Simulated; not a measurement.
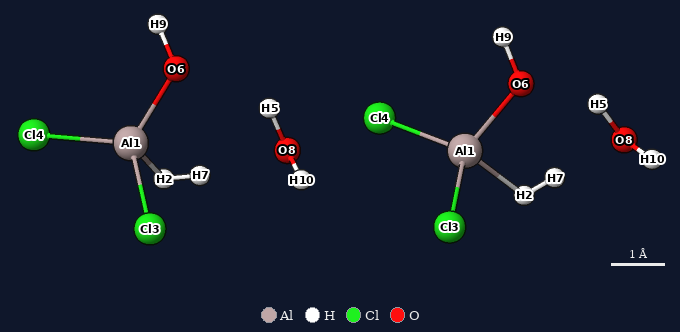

Two geometries of AlH₅O₂Cl₂ (started from a transition state, displaced along its imaginary mode), drawn at one scale. One is the start of a relaxation, the other its converged end. A ball-and-stick model, seen face on.

Level of theory: RKS PBE0-D4/def2-TZVP. Settings: force threshold 0.005 eV/Å; at most 200 steps.

Q: Which of the two is the end point?

A: The left one is the relaxed one. The largest moves after the best rigid fit, 0.79 Å, are those of H2 and Cl3. Largest moves by element: Cl 0.79 Å, H 0.79 Å, O 0.44 Å, Al 0.19 Å. Among the contacts that change: Al1–H2 1.825 → 2.031 Å, O8–H10 0.838 → 0.961 Å, H2–H7 0.685 → 0.772 Å, Al1–Cl4 2.127 → 2.095 Å. Bond angles that change, for instance: Cl4–Al1–O6 113.4° → 118.2°, H5–O8–H10 108.7° → 105.7°, Al1–O6–H9 118.8° → 120.9°. Among other motions, groups turn about Al1–O6 by about 35°. After 18 geometry steps the energy has fallen by 103.7 kJ/mol. Largest force component: 7.3 eV/Å at the start, 0.0032 eV/Å at the end.

Time and hardware: the PBE0-D4/def2-TZVP run behind this (10 atoms in its input) took 45 s of wall time on 8 threads of virtual AMD Turin. Command: `dft run in.yaml --threads 8 --pin off --events-out ev --progress --plain --max-ram 19148MiB`. The host was shared with other jobs. The program was a development build.
